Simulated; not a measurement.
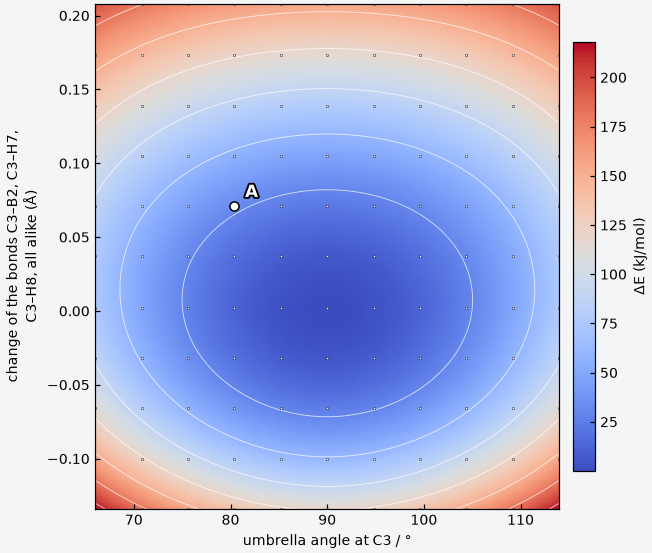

CH₄B₂F, SMILES BB([CH2-])F, charge −1. 
- Coordinates scanned: (1) umbrella angle at C3 (between each of its bonds and their common axis; 90 is planar); (2) change of the bonds C3–B2, C3–H7, C3–H8, all alike.
- Nothing is relaxed (all other coordinates rigid).
- The scan uses an 11 × 11 grid.
- Points are written as (first, second).
- Energies: kJ/mol, counted from the relaxed molecule at the same level.
- All numbers below come from an electronic-structure code, RKS wB97X-V/def2-SVPD.

Drawn: a smooth colour map with a few white contour lines, dots at the grid points, the point A. Between grid points the surface is interpolated.

> Is A at rest? If not, where is it pushed?

A, at (80.4°, 0.071 Å), is not a stationary point. The computed force is 2.1 kJ/mol for each degree towards larger values of the first coordinate and 570 kJ/mol for each Å towards smaller values of the second coordinate.

Timing: the run behind this (8 atoms in its input) took 42 min on one thread of Arm Neoverse N1. The command was `dft run input.yaml --threads 1 --pin off --max-ram 2560MiB --backend cpu --events-out ev --progress --plain --runs-dir out`. The host was shared, and the program was a development build.
